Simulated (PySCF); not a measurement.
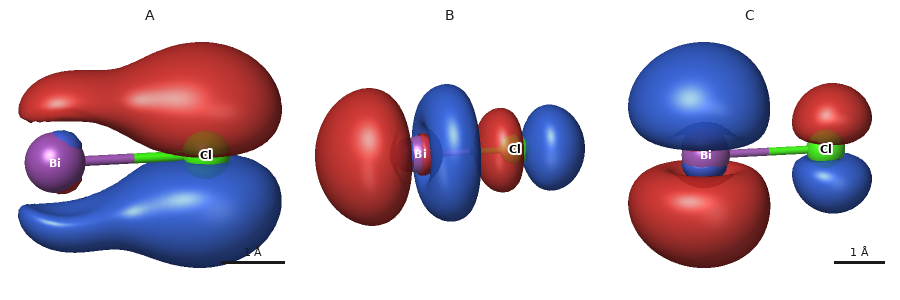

BiCl (triplet). Three frontier α-spin orbitals, each drawn at the value that holds 80 % of its norm (blue and red are the two phases), in no order; of a degenerate pair one member is drawn.

Core potentials replace the inner electrons of Bi.

Level of theory: PBE0/cc-pVDZ(-PP), non-relativistic Hamiltonian with scalar-relativistic core potentials where named, at a bond length of 2.476 Å in PySCF 2.14.0.

> Name the orbitals and rank them from lowest to highest energy.

Orbital A: π, occupied in this spin, −9.01 eV; mainly on Cl (85 %).
Orbital C: π, occupied in this spin, −6.24 eV; mainly on Bi (85 %).
Orbital B: σ, empty in this spin, −2.00 eV; mainly on Bi (80 %).
